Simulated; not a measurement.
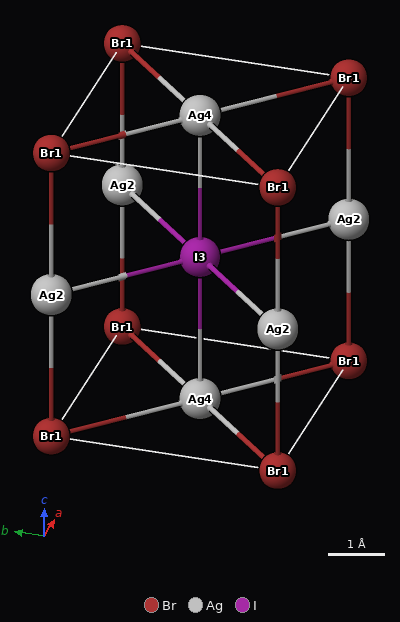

**Figure 1.** The structure as given in the input (ball-and-stick view of the cell of the calculation, seen at an oblique angle; atoms are numbered from 1 in the order of the input).

**Run report: Ag₂IBr, single-point calculation**

System: Ag₂IBr (P4/mmm, 4 atoms in the cell).
Method: DFT, HSE06, plane waves, PAW (unnamed code).

The structure was built on a prototype by a generator; it need not be a known phase. The run did not end well. The geometry comes from this level: r2SCAN (a point of a series of strains). It belongs to a series of runs on one base structure; here: uniaxial_z strain -2.1%. Figures and captions count atoms from 1; the log counts them from 0 in places.

## The input
```yaml
crystal:
  lattice:
    - [4.240794349, 0.0, 0.0]
    - [0.0, 4.240794349, 0.0]
    - [0.0, 0.0, 5.781617653]
  atoms:
    - { symbol: Br, position: [0.0, 0.0, 0.0] }
    - { symbol: Ag, position: [0.0, 0.0, 0.5] }
    - { symbol: I, position: [0.5, 0.5, 0.5] }
    - { symbol: Ag, position: [0.5, 0.5, 0.0] }
kpoints:
  mp_grid: { grid: [4, 4, 4] }
  band_path:
    path:
      - [0.0, 0.0, 0.0]
      - [0.0, 0.5, 0.0]
      - [0.5, 0.5, 0.0]
      - [0.0, 0.0, 0.5]
      - [0.0, 0.5, 0.5]
      - [0.5, 0.5, 0.5]
    npoints: 1
hamiltonian:
  xc: hse06
scf:
  occupations: { method: fixed }
  n_extra_bands: 5
output:
  forces: true
  stress: true
  eigenvalues: true
```

Run on 4 threads of an x86-64 CPU, shared host.

Command:
```bash
dft run input.yaml --threads 4 --pin off --max-ram 3686MiB --backend cpu --events-out ev --progress --plain --runs-dir out
```

## The program's output
```
Warning: output.stress: scf.convergence.dr2_threshold = 1e-7 eV (the SCF's general default) is looser than the 4e-10 eV advised for a printed stress (1e-10 eV for each atom of the cell: 4). What an SCF threshold leaves in a stress goes as its square root, and in the free energy as the threshold itself, and one threshold admits the most on a small cell: of the crystals measured, under no hybrid functional and no lock of the moments, on runs that ended without the residual-converged pass, on stresses that held no estimate of that error, the worst erred by over 100 MPa in a component at 1e-7 eV an atom and by under 5 at 1e-10. Set scf.convergence.dr2_threshold to 4e-10 eV or tighter. The threshold is an SCF's pass mark: one that does not reach it within its budget of iterations ends unconverged, or closes short of it on a stop that the run arms, and scf.convergence.dr2_threshold's page says what that costs each kind of run
Warning: output.stress: scf.exx.energy_threshold = 1e-6 eV is looser than the 4e-8 eV advised for a stress under a hybrid functional (1e-8 eV for each atom of the cell: 4). Every SCF of the exchange loop can meet its threshold on dr2 while the loop round them stops early: no threshold on dr2 bounds what that leaves in the stress. Set scf.exx.energy_threshold to 4e-8 eV or tighter. The threshold is the loop's pass mark: a loop that does not reach it within its budget of cycles ends unconverged, and scf.exx.energy_threshold's page has the law
scf.n_extra_bands = 5 over 31 filled bands (N_el = 62.0): the run solves 36 bands
Engine: dft, x86_64-unknown-linux-gnu
Pseudopotentials: kind: paw
Pseudopotential: Br, paw, valence charge 7, recommended cutoff 420 eV (normal), Br.paw
Pseudopotential: Ag, paw, valence charge 19, recommended cutoff 420 eV (normal), Ag.paw
Pseudopotential: I, paw, valence charge 17, recommended cutoff 420 eV (normal), I.paw
Functional definition: HSE06
  parameter a = 0.25
  parameter omega = 0.11/bohr
  exchange = pbe_x - a*pbe_x_sr(omega) + a*exact_x_sr(omega)
  correlation = pbe_c
davidson cushion auto → on  (no smearing: the cushion is to keep the highest requested band from converging to the state above it; pin scf.eigensolver.cushion to override)
Crystal: 4 atoms, lattice volume = 103.979 Å³
Basis set: ecut = 420 eV, 2003 PW (Γ), exchange–correlation on 60×60×80 points (8 copies of the dense FFT grid, shifted against one another)
Bands: 36, of which v1, the nominal top of the filled ones, is band 31 counted from 1 (30 counted from 0)
Symmetry: 16 space group operations
Space group: P4/mmm (ITA 123), of the structure as read, at distance tolerance 4.7e-5 Å
k-points: 18 of 64
Non-local potential: Br, projectors of the file, l = 0: 2, l = 1: 2, l = 2: 2
Non-local potential: Ag, projectors of the file, l = 0: 3, l = 1: 2, l = 2: 2, l = 3: 1
Non-local potential: I, projectors of the file, l = 0: 2, l = 1: 2, l = 2: 2, l = 3: 2
PAW form: soft (Blöchl's): semilocal exchange-correlation on the pseudo side does not see the compensation charge
PAW frozen core: Br, regenerated for the run's functional, and the local potential with it (the file was generated under x = pbe(κ = 0.804, μ = 0.2195149727645171), c = pbe(β = 0.06672455060314922))
PAW frozen core: Ag, regenerated for the run's functional, and the local potential with it (the file was generated under x = pbe(κ = 0.804, μ = 0.2195149727645171), c = pbe(β = 0.06672455060314922))
PAW frozen core: I, regenerated for the run's functional, and the local potential with it (the file was generated under x = pbe(κ = 0.804, μ = 0.2195149727645171), c = pbe(β = 0.06672455060314922))
PAW one-centre angular grid: Br, 110 points (default); XC on 64 Gauss nodes
PAW one-centre angular grid: Ag, 590 points (default); XC on 96 Gauss nodes
PAW one-centre angular grid: I, 590 points (default); XC on 96 Gauss nodes
Initial density: superposition of atomic densities (neutral atoms: chi_scale 0, normalization atom), corrected by the library's trained network
Initial wavefunctions: pseudopotential atomic-orbital guess
Functional: x = pbe(κ = 0.804, μ = 0.2195149727645171), c = pbe(β = 0.06672455060314922), warm-up for x = pbe(κ = 0.804, μ = 0.2195149727645171) + 0.25 (exact − pbe) at short range (hse, ω = 0.20786987370883472 Å⁻¹), c = pbe(β = 0.06672455060314922); HSE06 as pw.x's `hse` composes it (authors' and Libxc's form: `xc: wpbeh`)
SCF iter   1: F=—  HF=-25478.119731 eV  |F-HF|=—  |Δ(HF+E_count)|=         —  Δρ=1.76e-3  dr2=3.54e-3  ethr=1.77e-3  ⟨swp⟩=8.6  Hψ=2772  notcnv=0
preconditioner: auto → none  [insulator: Δε(μ)=0.555 eV  Ē_g=9.067 eV  n_scr=28 (ndim 8)  ℏωp=21.8 eV  f_vac=0.037]
SCF iter   2: F=—  HF=-25478.119402 eV  |F-HF|=—  |Δ(HF+E_count)|=   3.29e-4  Δρ=5.54e-4  dr2=3.57e-4  ethr=5.71e-6  ⟨swp⟩=4.6  Hψ=2087  notcnv=0  defer=6
iter 3 solved again at ethr=3.57e-8 eV; its pass at ethr=5.75e-7 eV (dr2=2.21e-5 eV) is discarded
SCF iter   3: F=-25478.119378 eV  HF=-25478.119359 eV  |F-HF|=1.94e-5  |Δ(HF+E_count)|=   4.35e-5  Δρ=1.98e-4  dr2=2.21e-5  ethr=3.57e-8  ⟨swp⟩=2.7  Hψ=3228  notcnv=0
SCF 1 stopped early in 3 iterations: F = -25478.119378 eV  dr2 = 2.21e-5
  greatest PAW one-centre occupation: 1.000 electrons in one spin orbital (limit 2), on the Ag atom at site 1 (counted from 0), in its partial waves of l = 0
Initial density: handed on by an earlier stage of this run
Initial wavefunctions: those handed on with the density
Functional: x = pbe(κ = 0.804, μ = 0.2195149727645171) + 0.25 (exact − pbe) at short range (hse, ω = 0.20786987370883472 Å⁻¹), c = pbe(β = 0.06672455060314922); HSE06 as pw.x's `hse` composes it (authors' and Libxc's form: `xc: wpbeh`)
Exchange kernel: α = 0.2500, screened, ω = 0.2079 Å⁻¹, Wigner–Seitz truncation, v(0) = 1041.7289 eV·Å³, q-mesh 4×4×4, nearest image of the exchange supercell L = 16.96 Å, pair-density grid 20×20×27, without the augmentation charges, whose exchange is taken in its separable form by FFT convolution over the k-point mesh (sized by the pseudopotential files, 30×30×40 at the most), smooth part of the exact exchange by density-matrix convolution
Frozen-core exchange: fock
SCF iter   1: F=—  HF=-25491.673106 eV  |F-HF|=—  |Δ(HF+E_count)|=         —  Δρ=8.69e-3  dr2=8.16e-2  ethr=3.57e-7  ⟨swp⟩=6.9  Hψ=3289  notcnv=0
preconditioner: auto → none  [insulator: Δε(μ)=1.710 eV  Ē_g=10.890 eV  n_scr=28 (ndim 8)  ℏωp=21.8 eV  f_vac=0.036]
SCF iter   2: F=—  HF=-25491.652765 eV  |F-HF|=—  |Δ(HF+E_count)|=   2.03e-2  Δρ=3.57e-3  dr2=9.83e-3  ethr=3.57e-7  ⟨swp⟩=4.9  Hψ=2628  notcnv=0
SCF iter   3: F=—  HF=-25491.669411 eV  |F-HF|=—  |Δ(HF+E_count)|=   1.66e-2  Δρ=2.03e-3  dr2=3.33e-3  ethr=3.57e-7  ⟨swp⟩=4.3  Hψ=2494  notcnv=0
SCF iter   4: F=—  HF=-25491.668764 eV  |F-HF|=—  |Δ(HF+E_count)|=   6.46e-4  Δρ=7.97e-4  dr2=4.19e-4  ethr=3.57e-7  ⟨swp⟩=3.2  Hψ=1962  notcnv=0
SCF iter   5: F=—  HF=-25491.669444 eV  |F-HF|=—  |Δ(HF+E_count)|=   6.80e-4  Δρ=4.11e-4  dr2=1.57e-4  ethr=3.57e-7  ⟨swp⟩=3.4  Hψ=1835  notcnv=0
SCF iter   6: F=-25491.669399 eV  HF=-25491.669400 eV  |F-HF|=6.91e-7  |Δ(HF+E_count)|=   4.39e-5  Δρ=3.23e-5  dr2=4.74e-6  ethr=2.47e-7  ⟨swp⟩=3.0  Hψ=1690  notcnv=0
SCF 2 stopped early in 6 iterations: F = -25491.669399 eV  dr2 = 4.74e-6
  greatest PAW one-centre occupation: 1.001 electrons in one spin orbital (limit 2), on the Ag atom at site 3 (counted from 0), in its partial waves of l = 1
hybrid outer 1: dexx = +2.234e-2 eV, tail = 6.23e-5 eV
Exchange kernel: α = 0.2500, screened, ω = 0.2079 Å⁻¹, Wigner–Seitz truncation, v(0) = 1041.7289 eV·Å³, q-mesh 4×4×4, nearest image of the exchange supercell L = 16.96 Å, pair-density grid 20×20×27, without the augmentation charges, whose exchange is taken in its separable form by FFT convolution over the k-point mesh (sized by the pseudopotential files, 30×30×40 at the most), smooth part of the exact exchange by density-matrix convolution
Frozen-core exchange: fock
SCF iter   1: F=—  HF=-25491.669632 eV  |F-HF|=—  |Δ(HF+E_count)|=         —  Δρ=5.14e-5  dr2=9.69e-7  ethr=5.02e-7  ⟨swp⟩=3.0  Hψ=1669  notcnv=0
preconditioner: auto → none  [insulator: Δε(μ)=1.759 eV  Ē_g=10.806 eV  n_scr=28 (ndim 8)  ℏωp=21.8 eV  f_vac=0.041]
SCF iter   2: F=—  HF=-25491.669632 eV  |F-HF|=—  |Δ(HF+E_count)|=   3.42e-7  Δρ=1.90e-5  dr2=1.70e-7  ethr=1.49e-9  ⟨swp⟩=4.1  Hψ=2011  notcnv=0
SCF iter   3: F=—  HF=-25491.669632 eV  |F-HF|=—  |Δ(HF+E_count)|=   1.25e-8  Δρ=7.88e-6  dr2=1.86e-8  ethr=2.43e-10  ⟨swp⟩=3.0  Hψ=1532  notcnv=0
SCF iter   4: F=-25491.669632 eV  HF=-25491.669632 eV  |F-HF|=2.54e-9  |Δ(HF+E_count)|=   1.14e-8  Δρ=1.68e-6  dr2=4.54e-9  ethr=2.81e-11  ⟨swp⟩=3.1  Hψ=1781  notcnv=0
SCF 3 converged in 4 iterations: F = -25491.669632 eV  dr2 = 4.54e-9
  Residual-converged pass: ⟨swp⟩=3.0  Hψ=1473  notcnv=0  max |occ|·‖R‖ = 2.3e-6 eV (tolerance 2.4e-6 eV)  dr2=4.53e-9  dr2_onsite=2.30e-10  max |Δocc| = 0.0e0
```

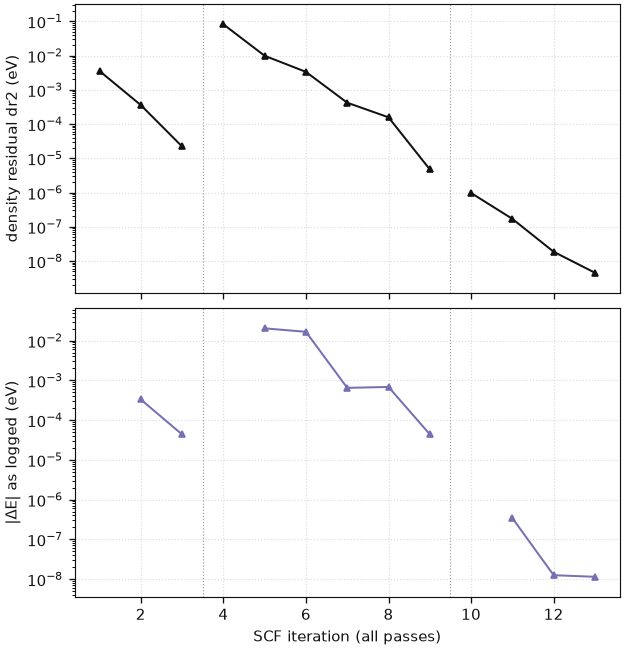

**Figure 2.** Convergence of the self-consistent field: density residual dr2 and size of the energy change against the SCF iteration. The run starts with a semilocal functional; after that each stretch between dotted lines is one SCF of the hybrid functional between two exact rebuilds of the exchange operator by the outer loop. Early passes are stopped at a loose threshold. The passes take 3, 6 and 4 iterations.

```
hybrid outer 2: dexx = +7.214e-7 eV, tail = 4.38e-8 eV, Δε = 3.18e-3 eV (about 9.41e-5 eV left of the loop's levels)
the search or the solves at the SCF's close seem to have found levels that the self-consistency loop had missed (the run counts 1). By its estimate they hold under 1e-12 electrons; where the run keeps them, the occupations were computed again with them
NSCF: frozen V_eff on 6 k-points
```

## Outcome

- outcome: stopped at the time limit
- space group (tolerance 0.01 Å): P4/mmm (123)
- wall time: 4.2 min (CPU time 7.2 min)
- peak memory: 2.1 GiB

The run was cut off by its time limit, so the output is incomplete. The program warns: the exchange loop's threshold is looser than advised for the stress; the SCF threshold is looser than advised for the printed stress.
